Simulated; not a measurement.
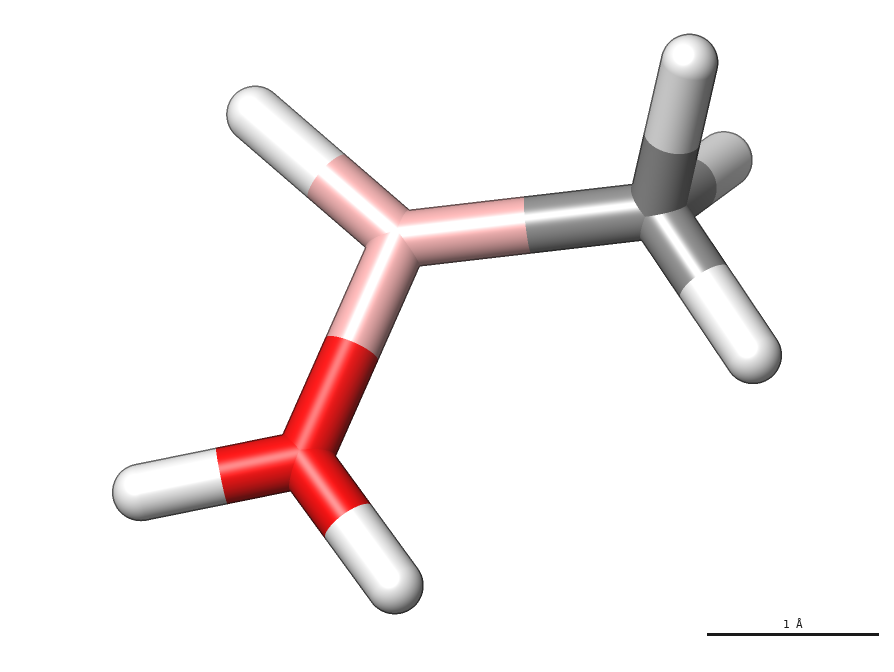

Source: calculation with the program.

The picture shows a molecular structure as a stick model. Every bond is drawn as one stick, whatever its order. Colours: boron pink, carbon grey, oxygen red, hydrogen white.

State: charge +1, singlet.

### Count the atoms of each element.

CH₆BO⁺, 9 atoms: 1 carbon, 6 hydrogen, 1 boron and 1 oxygen.

### How many sets of symmetry-equivalent atoms are there?

8: 1 B, 1 C, 1 O, 1 H, 1 H, 2 H, 1 H, 1 H.

### How many bonds of each kind are drawn?

3 C–H, 2 O–H, 1 C–B, 1 B–H, 1 B–O. Sticks follow a distance rule.

Cost: the PBE0-D4/def2-TZVP run behind this (9 atoms in its input) took 67 s of wall time on 2 threads of Arm Neoverse V2. The host was shared with other jobs. The program was a development build.
